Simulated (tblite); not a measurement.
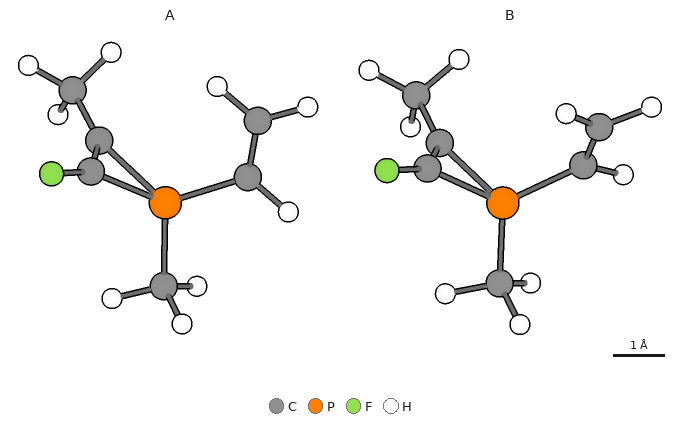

Two geometries of C6H9FP (charge +1), drawn at one scale. One is the start of a relaxation, the other its converged end. The picture is a ball-and-stick view, seen at a tilt.

Computed with tblite 0.8.0, GFN2-xTB geometry optimisation, gas phase. 

**Which of the two is the end point?**

Structure A is the relaxed one. After 106 geometry steps the energy has fallen by 8.55 kcal/mol. An H atom moves most after the best rigid fit: 0.98 Å. Largest moves by element: H 0.98 Å, C 0.29 Å, F 0.18 Å, P 0.16 Å. Some distances before and after: C–F 1.372 → 1.302 Å, C–P 1.784 → 1.824 Å, C–C 1.499 → 1.462 Å, C–H 1.124 → 1.090 Å. Among the angles between lasting bonds that change: C–P–C 113.1° → 121.3°, C–C–F 148.8° → 142.9°, C–C–H 117.6° → 123.1°. Among other motions, torsion angles change about C–P by about 40°.

The GFN2-xTB geometry optimisation behind this (17 atoms in its input) took 0.59 s of wall time on one thread of Arm Neoverse V2, with a peak memory of 0.18 GiB. The host was shared with other jobs, which can slow a run.
